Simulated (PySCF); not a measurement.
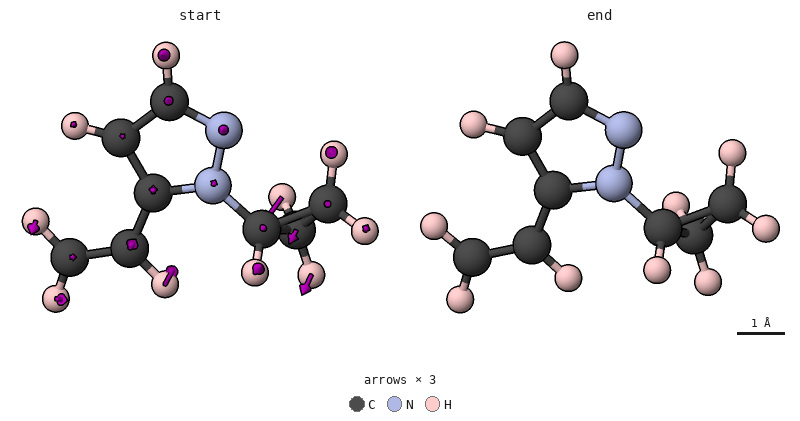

The structure of C8H10N2 before (left) and after (right) a relaxation, at one scale. The purple arrows give the displacements, magnified 3 times.

A ball-and-stick model, seen at a tilt.

The start comes from GFN2-xTB. Its atoms were then displaced at random by about 0.01 Å.

Computed with PBE0-D3(BJ)/def2-SVP geometry optimisation, gas phase (PySCF). 

What changed between the two?

The largest move after the best rigid fit is that of an H atom, 0.28 Å. Largest moves by element: H 0.28 Å, C 0.13 Å, N 0.09 Å. Among the contacts that change: C–H 1.023 → 1.087 Å, C–H 1.046 → 1.092 Å, C–N 1.332 → 1.369 Å, C–C 1.520 → 1.490 Å. Among the angles between lasting bonds that change: C–C–H 130.1° → 127.1°, C–C–C 129.3° → 132.2°, C–C–C 101.9° → 104.7°. Over 12 geometry steps the energy falls by 6.84 kcal/mol. The run took 4 min on 1 thread of Arm Neoverse V1, with other jobs on the host.
